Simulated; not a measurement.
# BrClH4N2Si: single point in a Gaussian basis

A script is to give a single point in a Gaussian basis; the system is BrClH4N2Si. SMILES: N[Si](N)(Cl)Br.

Program: an electronic-structure code, driven from Python. Level of theory: PBE0/6-31G*. These are calculated values, not measurements.

### Step 1. The structure

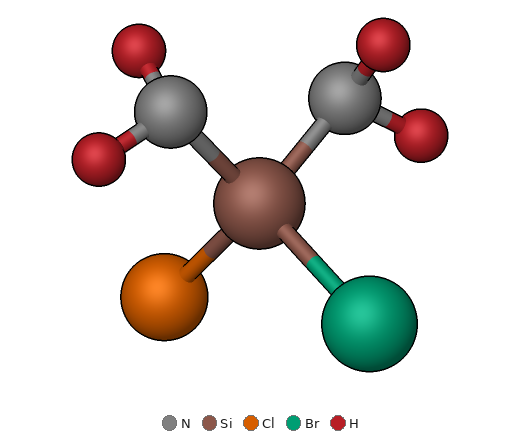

The structure that the script starts from, seen from a chosen angle (nitrogen grey, silicon brown, chlorine orange, bromine teal, hydrogen red).

The script holds or builds the structure itself.

### Step 2. The script

brclh4n2si.py reads:

```python
from pathlib import Path

import dft as az
from ase import Atoms
import numpy as np
import pandas as pd

atoms = Atoms(['N', 'Si', 'N', 'Cl', 'Br', 'H', 'H', 'H', 'H'], positions=[
    (-0.6341, 1.1061, -0.3755),
    (0.2447, -0.2446, -0.3771),
    (-0.0287, -0.6598, 1.2134),
    (-0.3974, -1.6466, -1.6279),
    (2.3358, 0.2533, -0.7513),
    (-0.3435, 1.7494, 0.372),
    (-0.4594, 1.6679, -1.2366),
    (-0.9639, -0.6759, 1.3595),
    (0.335, -1.5961, 1.4064),
])
mol = az.Crystal.molecule_from_ase(atoms)

calc = mol.calculation().basis(gaussian='6-31G*').functional('pbe0').forces().orbitals()
outcome = calc.run(runs_dir='runs')
rep = outcome.report

for key in ('converged', 'free_energy_ev', 'reference_energy_ev', 'n_frozen', 'n_occupied', 'n_virtual'):
    print(f'{key:22s} {rep[key]}')

field = rep['mean_field']
print('<S^2> =', round(abs(field['state']['spin_squared']), 4), ' relativity:', field['relativity'])
print('passes:', field['passes'])
if 'symmetry' in field:
    print('occupied orbitals by irrep:', field['symmetry']['occupied'])

symbols = [site.symbol for site in mol.cartesian_sites]
print('forces (eV/A)')
for symbol, f in zip(symbols, rep['forces_ev_ang']):
    print(f'  {symbol:2s} {f[0]:9.4f} {f[1]:9.4f} {f[2]:9.4f}')

charges = rep['charge_distribution']
table = pd.DataFrame({'atom': symbols, 'mulliken': charges['mulliken_charges_e'], 'lowdin': charges['lowdin_charges_e']})
print(table.round(3).to_string())
print('dipole (e A):', np.round(charges['dipole_moment_e_ang'], 4) + 0.0)

lines = Path(rep['orbitals_path']).read_text().splitlines()
field_of = lambda key: [line.split('=')[1].strip() for line in lines if line.startswith(key)]
orbitals = [(27.211386 * float(e), s, float(n)) for e, s, n in zip(field_of('Ene='), field_of('Spin='), field_of('Occup='))]
homo = max(e for e, _, n in orbitals if n > 0.5)
lumo = min(e for e, _, n in orbitals if n < 0.5)
for e, spin, n in sorted(orbitals):
    if homo - 10 < e < lumo + 5:
        print(f'{spin:6s} {e:10.3f} eV  occupation {n:.0f}')
```

### Step 3. The input behind the calls

The engine receives this input:

```yaml
crystal:
  periodic: [false, false, false]
  atoms:
    - { symbol: "N", position_ang: [-0.6341, 1.1061, -0.3755] }
    - { symbol: Si, position_ang: [0.2447, -0.2446, -0.3771] }
    - { symbol: "N", position_ang: [-0.0287, -0.6598, 1.2134] }
    - { symbol: Cl, position_ang: [-0.3974, -1.6466, -1.6279] }
    - { symbol: Br, position_ang: [2.3358, 0.2533, -0.7513] }
    - { symbol: H, position_ang: [-0.3435, 1.7494, 0.372] }
    - { symbol: H, position_ang: [-0.4594, 1.6679, -1.2366] }
    - { symbol: H, position_ang: [-0.9639, -0.6759, 1.3595] }
    - { symbol: H, position_ang: [0.335, -1.5961, 1.4064] }
basis:
  gaussian:
    orbitals: "6-31G*"
hamiltonian:
  xc: pbe0
output:
  orbitals: {}
  forces: true
```

### Step 4. Running it

Command:

```console
$ python brclh4n2si.py
```

The log of the run:

```text
converged              True
free_energy_ev         -93467.22805257782
reference_energy_ev    -93467.22805257782
n_frozen               0
n_occupied             [42, 42]
n_virtual              [69, 69]
<S^2> = 0.0  relativity: none
passes: {'evaluations': 15, 'products': 11}
occupied orbitals by irrep: [{'A': 42}, {'A': 42}]
forces (eV/A)
  N    -1.4836    5.0207   -1.9385
  Si    1.6928   -1.2178    0.5858
  N     4.1963   -1.9822    0.9177
  Cl   -0.3968   -0.9662   -1.3323
  Br    0.9944   -0.2093   -0.2269
  H    -0.3107   -0.5466   -0.0593
  H    -0.7719   -0.4409    0.6288
  H    -3.8692    0.0213    0.8767
  H    -0.0514    0.3209    0.5480
  atom  mulliken  lowdin
0    N    -0.809  -0.423
1   Si     0.612  -0.266
2    N    -0.834  -0.441
3   Cl    -0.179   0.094
4   Br    -0.233   0.016
5    H     0.375   0.270
6    H     0.347   0.258
7    H     0.374   0.239
8    H     0.347   0.253
dipole (e A): [-0.1893  0.1238  0.1545]
Alpha     -15.146 eV  occupation 2
Alpha     -14.559 eV  occupation 2
Alpha     -13.983 eV  occupation 2
Alpha     -12.131 eV  occupation 2
Alpha     -11.623 eV  occupation 2
Alpha     -11.315 eV  occupation 2
Alpha      -9.952 eV  occupation 2
Alpha      -9.775 eV  occupation 2
Alpha      -9.142 eV  occupation 2
Alpha      -8.676 eV  occupation 2
Alpha      -8.050 eV  occupation 2
Alpha      -7.851 eV  occupation 2
Alpha       0.586 eV  occupation 0
Alpha       1.440 eV  occupation 0
Alpha       1.972 eV  occupation 0
Alpha       3.190 eV  occupation 0
Alpha       3.288 eV  occupation 0
Alpha       3.999 eV  occupation 0
Alpha       4.185 eV  occupation 0
Alpha       4.894 eV  occupation 0
```

It took 3.6 s on 1 thread of AMD EPYC 9R45 (Zen 5), shared host; peak memory 0.38 GiB.

Lines on the test bed's own set-up are left out of the output.

### Step 5. Size and end state of the run

From the engine's report, whether the script printed it or not:

```tsv
item	value
SCF cycles in all	17
orbitals	111
total energy (eV)	-93467.22805
```

### Step 6. Pictures from the orbitals

The fields below are evaluated on a grid from the run's orbitals.

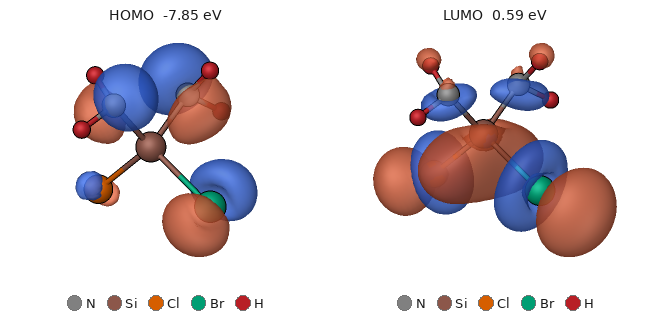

Frontier orbitals at PBE0/6-31G*; each surface holds 70 % of the orbital's density, blue and red mark the sign.

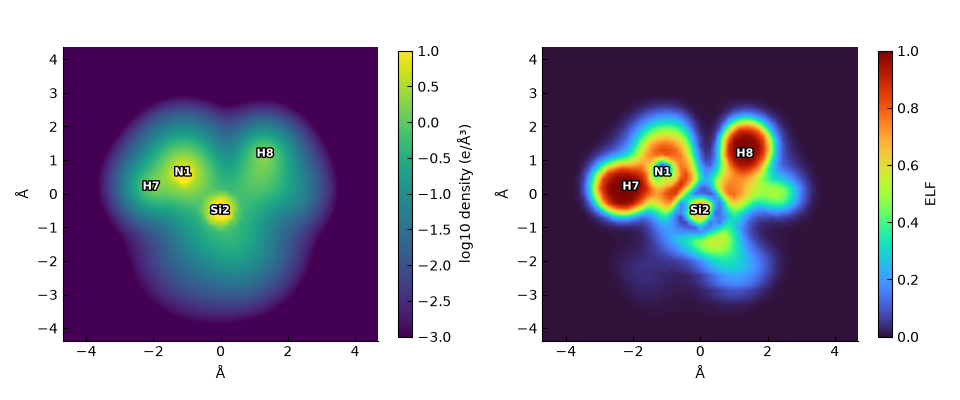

Density (left) and ELF (right) in a plane through or near 4 of the atoms.

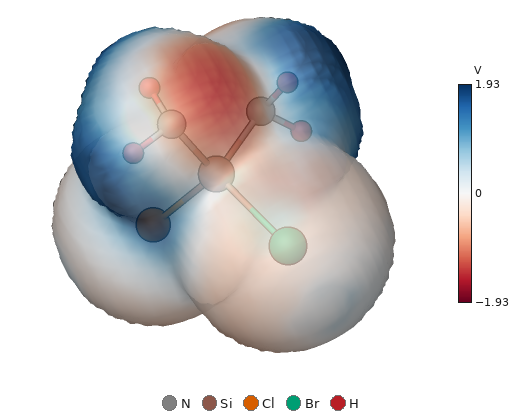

Electrostatic potential on the surface of density 0.002 e/bohr³; red is low, blue high. It runs from -1.27 V near N3 to 1.93 V near H6.

### Step 7. Results

| quantity | value |
| --- | --- |
| total energy | -93467.2281 eV |
| largest force | 5.583 eV/Å |
| dipole moment | 1.32 D |
| HOMO-LUMO gap of the mean field (PBE0/6-31G*) | 8.44 eV |

Forces reach 5.58 eV/Å, so the atoms aren't at rest. Reading the output:
- The geometry is a force-field or estimated start, not a minimum of this method, and the basis set is short of its limit.
- The Löwdin charges here are taken after orthogonalising the functions within each atom; they differ from plain Löwdin charges, and their signs can be unphysical.
- Alpha marks a spatial orbital of a restricted run, filled by both spins.
- Levels such as HOMO and LUMO are orbital energies: with these approximate functionals they aren't the ionisation energy and electron affinity, and their gap isn't the fundamental gap.
